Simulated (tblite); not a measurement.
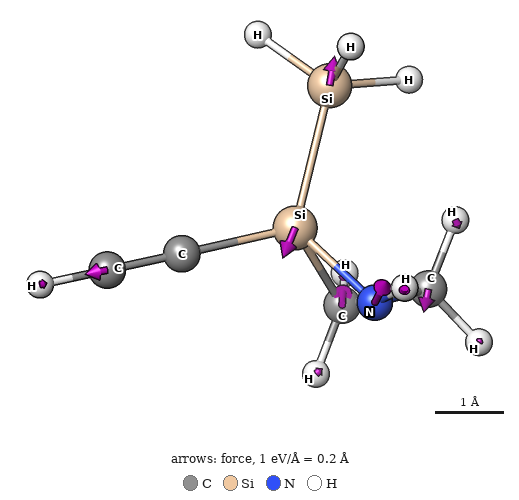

Starting geometry of C₄H₉NSi₂ with the computed forces as purple arrows. The picture is a ball-and-stick view, seen at a tilt.

All numbers below come from tblite 0.8.0, GFN2-xTB geometry optimisation, gas phase. 

Q: What follows when this structure is relaxed?

A: It isn't relaxed: the largest force vector, on the N atom, is 3.67 eV/Å. The final displacements have little in common with the starting forces (cosine between the two patterns 0.18). An H atom moves most after the best rigid fit: 1.67 Å. Largest moves by element: H 1.67 Å, N 0.67 Å, C 0.64 Å, Si 0.45 Å. Some distances before and after: Si–Si 2.188 → 2.302 Å, C–Si 1.809 → 1.867 Å, C–Si 1.867 → 1.923 Å, H–N 1.044 → 1.007 Å. Bond angles that change, for instance: Si–N–H 119.4° → 137.1°, C–C–N 86.3° → 97.2°, Si–N–C 88.0° → 98.6°. Among other motions, torsion angles change about C–C by about 50°, C–Si by about 40°. The energy falls by 1.298 eV in 88 geometry steps.

Cost: the GFN2-xTB geometry optimisation behind this (16 atoms in its input) took 1.1 s of wall time on one thread of Arm Neoverse N1, with a peak memory of 0.18 GiB. The host was shared with other jobs.
